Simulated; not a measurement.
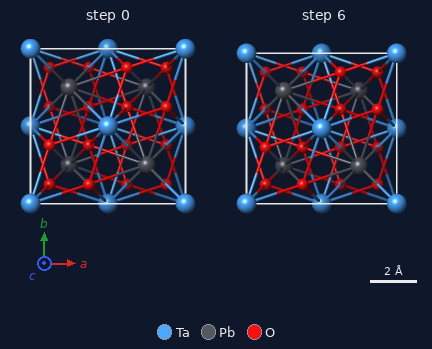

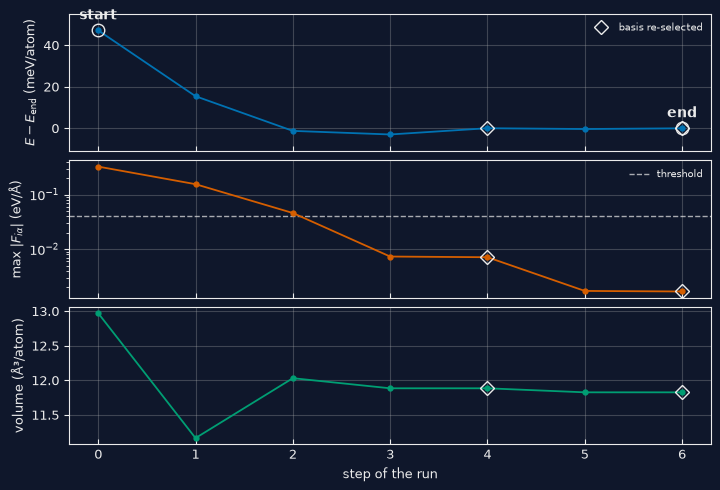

First and last geometry of a relaxation of crystalline TaPbO$_{4}$ (a generated structure, set up in F-43m) (coarse preliminary run), with the history of the run. Style: ball-and-stick. Shown: the conventional cell (4 times the calculation's cell), along the c axis. Lengths and directions refer to the drawn axes.

The calculation used DFT PBE, scalar-relativistic, plane waves, PAW.

Input
```yaml
crystal:
  lattice:
    - [0.0, 3.38872119, 3.38872119]
    - [3.38872119, 0.0, 3.38872119]
    - [3.38872119, 3.38872119, 0.0]
  atoms:
    - { symbol: Ta, position: [0.0, 0.0, 0.0], spin: 1.0 }
    - { symbol: Pb, position: [0.75, 0.75, 0.75] }
    - { symbol: O, position: [0.37699999, 0.37699999, 0.86900002] }
    - { symbol: O, position: [0.37699999, 0.86900002, 0.37699999] }
    - { symbol: O, position: [0.86900002, 0.37699999, 0.37699999] }
    - { symbol: O, position: [0.37699999, 0.37699999, 0.37699999] }
basis:
  ecutwfc: 420
kpoints:
  mp_grid: { grid: [4, 4, 4] }
hamiltonian:
  xc: pbe
scf:
  occupations: { method: gaussian, width: 0.1 }
  lower_state_search: "off"
output:
  forces: true
  stress: true
  eigenvalues: true
  populations: true
magnetization:
  spin_polarized: true
relax:
  adjacent_minimum: "off"
  f_tol: 0.04
  max_steps: 70
  cell: { stress_tol: 0.4 }
```

Command:
```bash
dft run input.yaml --threads 1 --pin off --max-ram 2560MiB --backend cpu --events-out ev --progress --plain --runs-dir out
```

Q: Did the run converge, and what did it change?

A: It converged. After 4 accepted moves (6 points after the start) the energy has fallen by 47.2 meV per atom. The largest force component goes from 0.33 to 0.0017 eV/Å. The pressure goes from −9.35 to −0.02 GPa. The SCF was repeated twice at an unchanged geometry on a basis and grid sized afresh for the cell, which shifted the energy by 3.0 meV per atom at most. The largest moves relative to the cell, 0.041 Å, are those of O3, O4, O5 and O6. O6 goes along [−1 1 −1]. Ta and Pb stay in place. The drawn cell changes as follows: a = b = c 6.777 → 6.572 Å (−3.0 %); the volume changes by −8.8 %. Some distances before and after: Ta1–O3 2.814 → 2.721 Å, Ta1–Pb2 2.935 → 2.846 Å, Pb2–O3 2.806 → 2.728 Å. The space group stays F-43m (No. 216). The run may lie on a higher electronic state than the lowest, so the end point isn't shown to be the ground-state structure. Cost: 2 min on 1 thread of Intel(R) Xeon(R) Processor @ 2.50GHz (Skylake/Cascade Lake) (shared host), peak memory 0.45 GiB.
